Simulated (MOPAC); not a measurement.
# MNDO run of C3H5AlClF (SMILES C=C[CH2][Al]([F])[Cl])

What is the vertical ionisation energy of C3H5AlClF at MNDO? 

The calculation is run with MOPAC 23.2.5.

6 further runs of the same task are left out: 6 set aside as unsound or not needed.

### 1 The structure to begin with

C3H5AlClF: 11 atoms, total charge 0, spin state singlet. SMILES: `C=C[CH2][Al]([F])[Cl]`. The shape was relaxed beforehand at MNDO. This is one conformer, not always the lowest.

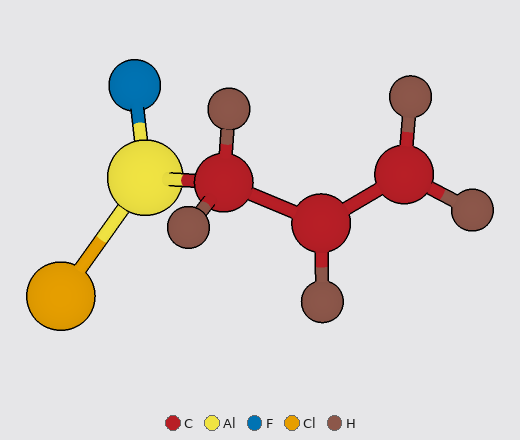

The structure, seen from a chosen angle (carbon red, aluminium yellow, fluorine blue, chlorine amber, hydrogen brown).

### 2 The harmonic vibrations at MNDO

The input, job.mop:

```
force thermo(200,600,200) singlet mndo aux(precision=6) threads=1
frequencies of C3H5AlClF
C=C[CH2][Al]([F])[Cl]
C      0.034255 +1    -2.041404 +1    -0.719293 +1
C      0.340854 +1    -1.086122 +1     0.172837 +1
C      0.650987 +1     0.347438 +1    -0.114399 +1
Al    -0.718189 +1     1.498633 +1     0.319271 +1
F     -1.808168 +1     1.990468 +1    -0.720906 +1
Cl    -0.905998 +1     2.278641 +1     2.259110 +1
H     -0.170135 +1    -3.069352 +1    -0.421901 +1
H     -0.037735 +1    -1.879277 +1    -1.793507 +1
H      0.400653 +1    -1.353723 +1     1.234994 +1
H      0.908724 +1     0.496316 +1    -1.186802 +1
H      1.561145 +1     0.637088 +1     0.457837 +1
```

Run with:

```
$ mopac job.mop
```

job.out:

```text
MOPAC v23.2.5
MNDO CALCULATION RESULTS
[...]
           Empirical Formula: C3 H5 Al F Cl  =    11 atoms
      MOLECULAR POINT GROUP   :   C1
[...]
 DIPOLE           X         Y         Z       TOTAL
 POINT-CHG.    -1.697     0.123    -1.835     2.502
 HYBRID        -0.112     0.196     0.239     0.329
 SUM           -1.809     0.320    -1.596     2.434
          GRADIENT NORM =   0.00891
[...]
          ZERO POINT ENERGY      49.189 KCAL/MOL
[...]
 FREQUENCY            19.46         C  1 -- C  2         +19.4% (999.0%)      0.0%
[...]
 FREQUENCY            71.05         C  1 -- C  2         +23.0% (684.0%)      0.0%
[...]
 FREQUENCY          3278.50         C  3 -- H 11         +49.6% ( 69.6%)     97.0%
[...]
 FREQUENCY          3358.03         C  2 -- H  9         +88.5% ( 95.7%)    100.0%
[...]
 FREQUENCY          3396.84         C  1 -- H  7         +50.3% ( 72.6%)     98.1%
[...]
 FREQUENCY          3430.09         C  1 -- H  8         +54.0% ( 72.8%)     96.6%
[...]
   TEMP. (K)   PARTITION FUNCTION   H.O.F.    ENTHALPY  HEAT CAPACITY ENTROPY
                                   KCAL/MOL   CAL/MOLE    CAL/K/MOL  CAL/K/MOL
 298.00  VIB.     0.3863D+03                  3110.6197    18.7846    22.2754
         ROT.     0.4115D+06                   888.2803     2.9808    28.6703
         INT.     0.1590D+09                  3998.9000    21.7655    50.9457
         TRA.     0.1311D+28                  1480.4672     4.9680    40.3208
         TOT.                     -142.844    5479.3671    26.7335    91.2665
 200.00  VIB.     0.6415D+02                  1522.0080    13.6285    15.8793
         ROT.     0.2262D+06                   596.1613     2.9808    27.4817
[...]
           FORCE CONSTANT IN CARTESIAN COORDINATES (Millidynes/A)
    ATOM   CHEMICAL       X               Y               Z
   NUMBER   SYMBOL  FORCE CONSTANT  FORCE CONSTANT  FORCE CONSTANT
      1       C       14.958681        9.836479        2.275918
      2       C       14.973780        9.717523        2.501479
      3       C        8.097692        8.692048        6.296067
      4      Al        3.725682        3.634384        5.583573
      5       F        1.105877        2.581299        3.058346
      6      Cl        1.995981        0.618314        0.312461
      7       H        2.485243        4.798300        0.375543
      8       H        2.680110        4.615940        0.380166
      9       H        2.231480        5.001314        0.404507
     10       H        2.021720        4.268271        1.007171
[...]
 * JOB ENDED NORMALLY *
[...]
```

Wall time 0.2 s (1 thread of Arm Neoverse N1, shared host).

### 3 The doublet cation: the energy at MNDO

The input, run.mop:

```
MNDO DOUBLET CHARGE=1 DISP 1SCF AUX(PRECISION=9) THREADS=1


C      0.034255 +1    -2.041404 +1    -0.719293 +1
C      0.340854 +1    -1.086122 +1     0.172837 +1
C      0.650987 +1     0.347438 +1    -0.114399 +1
Al    -0.718189 +1     1.498633 +1     0.319271 +1
F     -1.808168 +1     1.990468 +1    -0.720906 +1
Cl    -0.905998 +1     2.278641 +1     2.259110 +1
H     -0.170135 +1    -3.069352 +1    -0.421901 +1
H     -0.037735 +1    -1.879277 +1    -1.793507 +1
H      0.400653 +1    -1.353723 +1     1.234994 +1
H      0.908724 +1     0.496316 +1    -1.186802 +1
H      1.561145 +1     0.637088 +1     0.457837 +1
```

Run with:

```
$ mopac run.mop
```

run.out (excerpt; [...] marks lines left out):

```text
MOPAC v23.2.5
MNDO CALCULATION RESULTS
[...]
           Empirical Formula: C3 H5 Al F Cl  =    11 atoms
      MOLECULAR POINT GROUP   :   C1
[...]
     SCF FIELD WAS ACHIEVED
[...]
                              SUM =         75.63652 KCAL/MOL = FINAL HEAT OF FORMATION
          TOTAL ENERGY            =      -1331.09035 EV
          ELECTRONIC ENERGY       =      -3699.37770 EV
          CORE-CORE REPULSION     =       2368.28735 EV
          COSMO AREA              =        149.63 SQUARE ANGSTROMS
          COSMO VOLUME            =        142.31 CUBIC ANGSTROMS
          IONIZATION POTENTIAL    =         16.084958 EV
          ALPHA SOMO LUMO (EV)    =        -16.085 -6.727
          BETA  SOMO LUMO (EV)    =        -16.135 -9.037
          NO. OF ALPHA ELECTRONS  =         17
          NO. OF BETA  ELECTRONS  =         16
          MOLECULAR WEIGHT        =        122.5054         POINT GROUP:  C1
[...]
                             CARTESIAN COORDINATES
   1    C        0.034255000    -2.041404000    -0.719293000
[...]
              NET ATOMIC CHARGES AND DIPOLE CONTRIBUTIONS
  ATOM NO.   TYPE          CHARGE      No. of ELECS.   s-Pop       p-Pop
    1          C           0.185746        3.8143     1.26228     2.55198
    2          C           0.135999        3.8640     1.25162     2.61238
    3          C          -0.285469        4.2855     1.25674     3.02873
    4         Al           1.131659        1.8683     0.72823     1.14011
    5          F          -0.394561        7.3946     1.83436     5.56020
    6         Cl          -0.315092        7.3151     1.98383     5.33127
    7          H           0.113984        0.8860     0.88602
    8          H           0.109879        0.8901     0.89012
    9          H           0.116165        0.8838     0.88384
   10          H           0.082350        0.9176     0.91765
   11          H           0.119341        0.8807     0.88066
 DIPOLE           X         Y         Z       TOTAL
 POINT-CHG.     4.397    -9.670    -3.947    11.333
 HYBRID         0.283    -0.317    -0.535     0.684
 SUM            4.681    -9.987    -4.483    11.906
[...]
                    (S**2)  =    0.757691
[...]
 * JOB ENDED NORMALLY *
[...]
```

Run time: 0.04 s. Hardware: 1 thread of Arm Neoverse N1, shared host.

### 4 What came out

Level: MNDO.

| quantity | value |
| --- | --- |
| run 2, MNDO: heat of formation | -142.8 kcal/mol |
| run 2, MNDO: lowest harmonic wavenumber | 19 cm⁻¹ |
| run 2, MNDO: highest harmonic wavenumber | 3430 cm⁻¹ |
| run 2, MNDO: zero-point energy | 205.8 kJ/mol |
| doublet cation: total energy | -48.91667 Eh |
| doublet cation: HOMO energy (over α and β) | -16.09 eV |
| doublet cation: LUMO energy (over α and β) | -9.04 eV |
| doublet cation: heat of formation | 75.6 kcal/mol |
| doublet cation: ⟨S²⟩ | 0.758 |
| vertical ionisation energy (to the doublet cation) | 9.474 eV |

The vertical ionisation energy comes to 9.47 eV (914 kJ/mol). All 27 modes (run 2, MNDO) are real, though the softest (19 cm⁻¹) is within numerical noise.
